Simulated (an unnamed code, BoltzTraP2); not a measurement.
# Rb3SCl (invented, antiperovskite type): deformation potentials from strained cells

What does a small strain do to the gap and valleys of Rb3SCl (invented, antiperovskite type)? The cell was relaxed beforehand at this level; its volume lies 17.8 % under that of the starting entry.

Program: the unnamed code. Level of theory: DFT PBE, scalar-relativistic, plane waves, PAW. Results are calculated unless marked as measured.

**1. The starting structure**

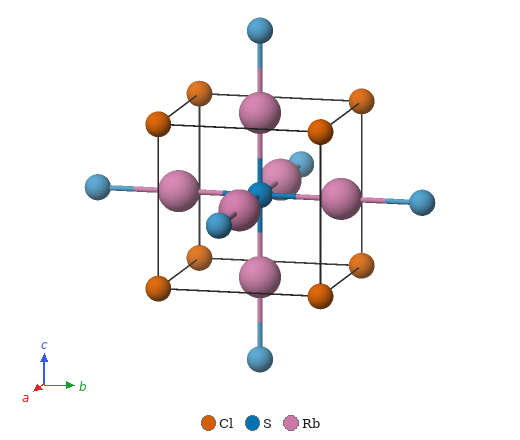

The cell as given, slightly off an axis (chlorine orange, sulfur blue, rubidium pink). Some periodic images of atoms are drawn too.

**2. Tighter thresholds**

The runs that follow take small differences, which need a base closer to rest than an ordinary relaxation gives.

Contents of input.yaml:

```yaml
crystal:
  lattice:
    - [6.3005866649, 0.0, 0.0]
    - [0.0, 6.3005866649, 0.0]
    - [0.0, 0.0, 6.3005866649]
  atoms:
    - { symbol: Cl, position: [0.0, 0.0, 0.0] }
    - { symbol: S, position: [0.5, 0.5, 0.5] }
    - { symbol: Rb, position: [0.5, 0.5, 0.0] }
    - { symbol: Rb, position: [0.5, 0.0, 0.5] }
    - { symbol: Rb, position: [0.0, 0.5, 0.5] }
kpoints:
  mp_grid: { grid: [4, 4, 4] }
hamiltonian:
  xc: pbe
scf:
  occupations: { method: fixed }
output:
  forces: true
  stress: true
  eigenvalues: true
relax:
  adjacent_minimum: "off"
  f_tol: 0.001
  max_steps: 60
  cell: { stress_tol: 0.01 }
```

The run is started by

```console
$ dft run input.yaml --threads 4 --pin off --max-ram 9216MiB --backend cpu --events-out ev --progress --plain --runs-dir out
```

Numbers of over 12 decimals in the logs are rounded to 6 here.

Output:

```text
Engine: dft, aarch64-unknown-linux-gnu
Pseudopotentials: kind: paw
Pseudopotential: Cl, paw, valence charge 7, recommended cutoff 420 eV (normal), Cl.paw
Pseudopotential: S, paw, valence charge 6, recommended cutoff 420 eV (normal), S.paw
Pseudopotential: Rb, paw, valence charge 9, recommended cutoff 420 eV (normal), Rb.paw
Functional definition: PBE
  parameter kappa = 0.804
[...]
F+E_penalty+E_count = -11789.61211399 eV   max|allowed force component| = 9.769e-30 eV/Å   (the final SCF, on the basis selected at the relaxed cell)
  cell:  # Å, volume = 249.4349 Å³
    - [6.294855, 0, 0]
    - [0, 6.294855, 0.0]
    - [0, 0.0, 6.294855]
  atoms:
    - { symbol: Cl, position: [0, 0, 0] }
    - { symbol: S, position: [0.5, 0.5, 0.5] }
    - { symbol: Rb, position: [0.5, 0.5, 0] }
    - { symbol: Rb, position: [0.5, 0, 0.5] }
    - { symbol: Rb, position: [0, 0.5, 0.5] }
[key lines of the parts left out:]
SCF converged after 8 iterations
Free energy (F): -11789.612114 eV
Fermi energy:    1.795298 eV
P = ⅓ Tr σ = 0.0000 GPa (0.000 kbar)
```

Wall time 4.6 s (4 threads of Arm Neoverse V2, shared host); peak memory 0.54 GiB; 17 s of CPU time.

Little changed from the start: no atom moved by 0.005 Å and no cell edge by 0.1 %.

This step gave:

```
free energy                         : -11789.6121 eV
pressure                            : 6.28e-6 GPa
energy per atom                     : -2357.9224 eV
volume per atom                     : 49.89 Å³
VBM k                               : 0, 0, 0
CBM k                               : 0, 0, 0
gap on the ground-state mesh        : 1.408 eV
direct gap on the ground-state mesh : 1.408 eV
```

**3. Curvature at the band edges**

Central differences along 13 directions give the curvature at each extremum. Two step lengths are used, which the caption names.

Contents of input.yaml:

```yaml
crystal:
  lattice:
    - [6.2948550872, 0.0, 0.0]
    - [0.0, 6.2948550872, 0.0]
    - [0.0, 0.0, 6.2948550872]
  atoms:
    - { symbol: Cl, position: [0.0, 0.0, 0.0] }
    - { symbol: S, position: [0.5, 0.5, 0.5] }
    - { symbol: Rb, position: [0.5, 0.5, 0.0] }
    - { symbol: Rb, position: [0.5, 0.0, 0.5] }
    - { symbol: Rb, position: [0.0, 0.5, 0.5] }
kpoints:
  mp_grid: { grid: [4, 4, 4] }
hamiltonian:
  xc: pbe
scf:
  occupations: { method: gaussian, width: 0.01 }
  n_extra_bands: 11
output:
  eigenvalues: true
  eigenstates:
    kpoints:
      - [0.0, 0.0, 0.0]
      - [0.008014858, 0.0, 0.0]
      - [0.0, 0.008014858, 0.0]
      - [0.0, 0.0, 0.008014858]
      - [0.005667361, 0.005667361, 0.0]
      - [0.005667361, -0.005667361, 0.0]
      - [0.005667361, 0.0, 0.005667361]
      - [0.005667361, 0.0, -0.005667361]
      [... 98 more points cut here ...]
checkpoint:
  read: start.run
  write: ck
  compress: false
  write_wavefunctions: false
  write_every: 100000
```

Output:

```text
Warning: checkpoint.read: basis.xc_grid differs: saved 2, current 1 (points along each axis for each point of the dense box; where the key is left out runs that use forces, runs that use the stress, dielectric runs by a finite field, finite-displacement phonons, runs of phonons.displacement_patterns under a GGA or a meta-GGA, phonons by method: dfpt, dielectric runs by the response, runs on support functions, runs on [...]
[...]
--- Band table (eV; the first three rows and the last of 10) ---
  k-point 0: bands = [... 16 lower, -0.1557, 1.7953, 1.7953, 1.7953, 3.2028, 5.2870, 5.2870, 5.9888, ... 7 higher]
  k-point 1: bands = [... 16 lower, -0.1608, 1.3538, 1.7531, 1.7531, 3.6525, 5.2886, 5.6099, 6.1219, ... 7 higher]
  k-point 2: bands = [... 16 lower, -0.1659, 0.9858, 1.7130, 1.7130, 4.5578, 4.6387, 6.1603, 6.3055, ... 7 higher]
  k-point 9: bands = [... 16 lower, -0.1977, 0.8544, 0.8544, 0.8544, 5.6625, 5.9599, 5.9599, 5.9599, ... 7 higher]
[key lines of the parts left out:]
SCF converged after 2 iterations
Free energy (F): -11789.612082 eV
Fermi energy:    2.499064 eV
```

Wall time 9.9 s (4 threads); peak memory 0.69 GiB; 39 s of CPU time.

This step gave:

```
gap                             : 1.407 eV
least direct gap at the extrema : 1.407 eV
```

Principal masses from central differences at 0.008 and 0.03 1/Å; none where several bands meet, where no mass tensor could be fitted or where the gap at the point is too small for a parabola. Band extrema:

```
      band  point  k1  k2  k3  valleys in the zone  degeneracy  E - E_VBM (eV)  direct gap there (eV)  m1 (m_e)  m2 (m_e)  m3 (m_e)  DOS mass of one valley (m_e)  conductivity mass (m_e)  non-parabolicity (1/eV)
conduction      Γ   0   0   0                    1           1           1.407                  1.407     0.438     0.438     0.438                         0.438                    0.438                        -
   valence      Γ   0   0   0                    1           3               0                  1.407         -         -         -                             -                        -                        -
```

The refined gap is 1.407 eV, within a few meV of the value on the ground-state mesh. The valence top is threefold here, which spin–orbit coupling would split.

**4. Strained cell: uniform, +0.5 %**

Uniform scaling of the cell gives the volume potentials and the stiffness against it.

The cell differs from the one that the last finished run ended in (a 6.295 → 6.326 Å, b 6.295 → 6.326 Å, c 6.295 → 6.326 Å).

Contents of input.yaml:

```yaml
crystal:
  lattice:
    - [6.3263293626, 0.0, 0.0]
    - [0.0, 6.3263293626, 0.0]
    - [0.0, 0.0, 6.3263293626]
  atoms:
    - { symbol: Cl, position: [0.0, 0.0, 0.0] }
    - { symbol: S, position: [0.5, 0.5, 0.5] }
    - { symbol: Rb, position: [0.5, 0.5, 0.0] }
    - { symbol: Rb, position: [0.5, 0.0, 0.5] }
    - { symbol: Rb, position: [0.0, 0.5, 0.5] }
kpoints:
  mp_grid: { grid: [4, 4, 4] }
hamiltonian:
  xc: pbe
scf:
  occupations: { method: gaussian, width: 0.01 }
  n_extra_bands: 9
output:
  forces: true
  stress: true
  eigenvalues: true
  eigenstates: { kpoints: [[0.0, 0.0, 0.0], [0.0, 0.0, 0.0]] }
  write_potential: true
  volumetric_format: npy
```

Output:

```text
[...]
Crystal: 5 atoms, lattice volume = 253.195 Å³
Basis set: ecut = 420 eV, 4945 PW (Γ), exchange–correlation on 90×90×90 points (8 copies of the dense FFT grid, shifted against one another)
Bands: 29, of which v1, the nominal top of the filled ones, is band 20 counted from 1 (19 counted from 0)
Symmetry: 48 space group operations
[...]
k-points: 10 of 64
[...]
k-point 0: bands = [... 16 lower, -0.2088, 1.7033, 1.7033, 1.7033, 3.1147, 5.2029, 5.2029, 5.9121, ... 5 higher]
  k-point 1: bands = [... 16 lower, -0.2135, 1.2750, 1.6628, 1.6628, 3.5589, 5.1948, 5.5223, 6.0436, ... 5 higher]
  k-point 2: bands = [... 16 lower, -0.2182, 0.9179, 1.6242, 1.6242, 4.4626, 4.5292, 6.0700, 6.2251, ... 5 higher]
  k-point 9: bands = [... 16 lower, -0.2499, 0.7926, 0.7926, 0.7926, 5.5754, 5.8550, 5.8550, 5.8550, ... 5 higher]
[key lines of the parts left out:]
SCF converged after 6 iterations
Free energy (F): -11789.610290 eV
Fermi energy:    2.409058 eV
P = ⅓ Tr σ = -0.1532 GPa (-1.532 kbar)
```

Elapsed: 1.6 s, on 4 threads; peak memory 0.54 GiB; 5.8 s of CPU time.

From the run's Fermi level; bands 1 to 20 are filled. Levels at the listed points:

| k1 | k2 | k3 | band 18 (eV) | band 19 (eV) | band 20 (eV) | band 21 (eV) | band 22 (eV) | band 23 (eV) |
| --- | --- | --- | --- | --- | --- | --- | --- | --- |
| 0 | 0 | 0 | -0.7057 | -0.7057 | -0.7057 | 0.7057 | 2.794 | 2.794 |
| 0 | 0 | 0 | -0.7057 | -0.7057 | -0.7057 | 0.7057 | 2.794 | 2.794 |

The pressure is -0.15 GPa.

The run ends at a pressure of -0.15 GPa.

**5. Strained cell: uniform, -0.5 %**

The same strain reversed: the difference of the two runs gives the linear term.

The cell differs from the one that the last finished run ended in (a 6.326 → 6.263 Å, b 6.326 → 6.263 Å, c 6.326 → 6.263 Å).

Edit input.yaml of step 4 so:

```diff
@@ -2,5 +2,5 @@
   lattice:
-    - [6.3263293626, 0.0, 0.0]
-    - [0.0, 6.3263293626, 0.0]
-    - [0.0, 0.0, 6.3263293626]
+    - [6.2633808117, 0.0, 0.0]
+    - [0.0, 6.2633808117, 0.0]
+    - [0.0, 0.0, 6.2633808117]
   atoms:
```

Output:

```text
[...]
Crystal: 5 atoms, lattice volume = 245.712 Å³
Basis set: ecut = 420 eV, 4801 PW (Γ), exchange–correlation on 90×90×90 points (8 copies of the dense FFT grid, shifted against one another)
Bands: 29, of which v1, the nominal top of the filled ones, is band 20 counted from 1 (19 counted from 0)
Symmetry: 48 space group operations
[...]
k-points: 10 of 64
[...]
k-point 0: bands = [... 16 lower, -0.1013, 1.8900, 1.8900, 1.8900, 3.2936, 5.3739, 5.3739, 6.0667, ... 5 higher]
  k-point 1: bands = [... 16 lower, -0.1068, 1.4350, 1.8461, 1.8461, 3.7488, 5.3853, 5.7006, 6.2013, ... 5 higher]
  k-point 2: bands = [... 16 lower, -0.1122, 1.0556, 1.8045, 1.8045, 4.6560, 4.7511, 6.2543, 6.3870, ... 5 higher]
  k-point 9: bands = [... 16 lower, -0.1442, 0.9177, 0.9177, 0.9177, 5.7512, 6.0665, 6.0665, 6.0665, ... 5 higher]
[key lines of the parts left out:]
SCF converged after 6 iterations
Free energy (F): -11789.610226 eV
Fermi energy:    2.591798 eV
P = ⅓ Tr σ = 0.1646 GPa (1.646 kbar)
```

It took 1.6 s on 4 threads; peak memory 0.53 GiB; 5.7 s of CPU time.

From the run's Fermi level; bands 1 to 20 are filled. Levels at the listed points:

```
k1  k2  k3  band 18 (eV)  band 19 (eV)  band 20 (eV)  band 21 (eV)  band 22 (eV)  band 23 (eV)
 0   0   0       -0.7018       -0.7018       -0.7018        0.7018         2.782         2.782
 0   0   0       -0.7018       -0.7018       -0.7018        0.7018         2.782         2.782
```

The pressure is 0.16 GPa.

The run ends at a pressure of 0.16 GPa.

**6. Strained cell: along z, +0.5 %**

A stretch along z lowers the symmetry: it can split degenerate edges and shift valleys on the z axis against those on x and y.

The cell differs from the one that the last finished run ended in (a 6.263 → 6.295 Å, b 6.263 → 6.295 Å, c 6.263 → 6.326 Å).

Edit input.yaml of step 5 so:

```diff
@@ -2,5 +2,5 @@
   lattice:
-    - [6.2633808117, 0.0, 0.0]
-    - [0.0, 6.2633808117, 0.0]
-    - [0.0, 0.0, 6.2633808117]
+    - [6.2948550872, 0.0, 0.0]
+    - [0.0, 6.2948550872, 0.0]
+    - [0.0, 0.0, 6.3263293626]
   atoms:
```

Output:

```text
[...]
Crystal: 5 atoms, lattice volume = 250.682 Å³
Basis set: ecut = 420 eV, 4945 PW (Γ), exchange–correlation on 90×90×90 points (8 copies of the dense FFT grid, shifted against one another)
Bands: 29, of which v1, the nominal top of the filled ones, is band 20 counted from 1 (19 counted from 0)
Symmetry: 16 space group operations
[...]
k-points: 18 of 64
[...]
k-point 0: bands = [... 16 lower, -0.1728, 1.7514, 1.7710, 1.7710, 3.1735, 5.2502, 5.2686, 5.9604, ... 5 higher]
  k-point 1: bands = [... 16 lower, -0.1777, 1.3231, 1.7305, 1.7305, 3.6196, 5.2471, 5.5872, 6.0990, ... 5 higher]
  k-point 2: bands = [... 16 lower, -0.1827, 0.9662, 1.6920, 1.6920, 4.5245, 4.5909, 6.1301, 6.2777, ... 5 higher]
  k-point 17: bands = [... 16 lower, -0.2145, 0.8330, 0.8330, 0.8349, 5.6333, 5.9189, 5.9189, 5.9367, ... 5 higher]
[key lines of the parts left out:]
SCF converged after 6 iterations
Free energy (F): -11789.611572 eV
Fermi energy:    2.472266 eV
P = ⅓ Tr σ = -0.0517 GPa (-0.517 kbar)
```

Elapsed: 2.5 s, on 4 threads; peak memory 0.56 GiB; 9.2 s of CPU time.

From the run's Fermi level; bands 1 to 20 are filled. Levels at the listed points:

```
k1  k2  k3  band 18 (eV)  band 19 (eV)  band 20 (eV)  band 21 (eV)  band 22 (eV)  band 23 (eV)
 0   0   0       -0.7209       -0.7013       -0.7013        0.7012         2.778         2.796
 0   0   0       -0.7209       -0.7013       -0.7013        0.7012         2.778         2.796
```

At this level the gap is 1.40 eV on the k-mesh of the self-consistent run, which can miss the band edges.

**7. Strained cell: along z, -0.5 %**

The opposite sign, so that central differences cancel the even orders.

The cell differs from the one that the last finished run ended in (c 6.326 → 6.263 Å).

Edit input.yaml of step 6 so:

```diff
@@ -4,3 +4,3 @@
     - [0.0, 6.2948550872, 0.0]
-    - [0.0, 0.0, 6.3263293626]
+    - [0.0, 0.0, 6.2633808117]
   atoms:
```

Output:

```text
[...]
Crystal: 5 atoms, lattice volume = 248.188 Å³
Basis set: ecut = 420 eV, 4913 PW (Γ), exchange–correlation on 90×90×90 points (8 copies of the dense FFT grid, shifted against one another)
Bands: 29, of which v1, the nominal top of the filled ones, is band 20 counted from 1 (19 counted from 0)
Symmetry: 16 space group operations
[...]
k-points: 18 of 64
[...]
k-point 0: bands = [... 16 lower, -0.1366, 1.8199, 1.8199, 1.8404, 3.2331, 5.3072, 5.3257, 6.0089, ... 5 higher]
  k-point 1: bands = [... 16 lower, -0.1435, 1.3854, 1.7760, 1.7760, 3.6864, 5.3320, 5.6346, 6.1449, ... 5 higher]
  k-point 2: bands = [... 16 lower, -0.1487, 1.0058, 1.7342, 1.7342, 4.5924, 4.6879, 6.1930, 6.3334, ... 5 higher]
  k-point 17: bands = [... 16 lower, -0.1797, 0.8742, 0.8759, 0.8759, 5.6918, 5.9831, 6.0014, 6.0014, ... 5 higher]
[key lines of the parts left out:]
SCF converged after 6 iterations
Free energy (F): -11789.611550 eV
Fermi energy:    2.536764 eV
P = ⅓ Tr σ = 0.0543 GPa (0.543 kbar)
```

Wall time 2.5 s (4 threads); peak memory 0.56 GiB.

From the run's Fermi level; bands 1 to 20 are filled. Levels at the listed points:

| k1 | k2 | k3 | band 18 (eV) | band 19 (eV) | band 20 (eV) | band 21 (eV) | band 22 (eV) | band 23 (eV) |
| --- | --- | --- | --- | --- | --- | --- | --- | --- |
| 0 | 0 | 0 | -0.7169 | -0.7169 | -0.6964 | 0.6964 | 2.77 | 2.789 |
| 0 | 0 | 0 | -0.7169 | -0.7169 | -0.6964 | 0.6964 | 2.77 | 2.789 |

The run ends at a pressure of 0.05 GPa.

**8. Strained cell: shear along [111], +0.5 %**

A shear along [111] gives the trigonal potential and C44.

The cell differs from the one that the last finished run ended in (c 6.263 → 6.295 Å, α 90.0 → 89.4°, β 90.0 → 89.4°, γ 90.0 → 89.4°).

Edit input.yaml of step 7 so:

```diff
@@ -2,5 +2,5 @@
   lattice:
-    - [6.2948550872, 0.0, 0.0]
-    - [0.0, 6.2948550872, 0.0]
-    - [0.0, 0.0, 6.2633808117]
+    - [6.2948550872, 0.0314742754, 0.0314742754]
+    - [0.0314742754, 6.2948550872, 0.0314742754]
+    - [0.0314742754, 0.0314742754, 6.2948550872]
   atoms:
```

Output:

```text
[...]
Crystal: 5 atoms, lattice volume = 249.416 Å³
Basis set: ecut = 420 eV, 4885 PW (Γ), exchange–correlation on 90×90×90 points (8 copies of the dense FFT grid, shifted against one another)
Bands: 29, of which v1, the nominal top of the filled ones, is band 20 counted from 1 (19 counted from 0)
Symmetry: 12 space group operations
[...]
k-points: 13 of 64
[...]
k-point 0: bands = [... 16 lower, -0.1549, 1.7954, 1.7961, 1.7961, 3.2034, 5.2882, 5.2882, 5.9667, ... 5 higher]
  k-point 1: bands = [... 16 lower, -0.1603, 1.3545, 1.7537, 1.7538, 3.6531, 5.2896, 5.6112, 6.1196, ... 5 higher]
  k-point 2: bands = [... 16 lower, -0.1653, 0.9865, 1.7134, 1.7138, 4.5588, 4.6391, 6.1619, 6.3045, ... 5 higher]
  k-point 12: bands = [... 16 lower, -0.1966, 0.8403, 0.8625, 0.8625, 5.6617, 5.9006, 5.9910, 5.9910, ... 5 higher]
[key lines of the parts left out:]
SCF converged after 6 iterations
Free energy (F): -11789.611499 eV
Fermi energy:    2.499775 eV
P = ⅓ Tr σ = -0.0003 GPa (-0.003 kbar)
```

Run time: 1.9 s. Hardware: 4 threads; peak memory 0.55 GiB; 7 s of CPU time.

From the run's Fermi level; bands 1 to 20 are filled. Levels at the listed points:

```
k1  k2  k3  band 18 (eV)  band 19 (eV)  band 20 (eV)  band 21 (eV)  band 22 (eV)  band 23 (eV)
 0   0   0       -0.7044       -0.7036       -0.7036        0.7036         2.788         2.788
 0   0   0       -0.7044       -0.7036       -0.7036        0.7036         2.788         2.788
```

The run ends at a pressure of 0.00 GPa.

(Part 1 of 2 ends here.)

[Launcher and loader lines and one remark on files are left out of these logs.]

[Logs are printed without paths, hosts, clocks, repeated set-up lines and the standing remarks that a program may print on its own settings, such as how far it seeks lower states.]

[Hosts, paths, dates, database ids (printed as entryN), source tags and the programs' standing remarks are cut or masked in the printed files.]
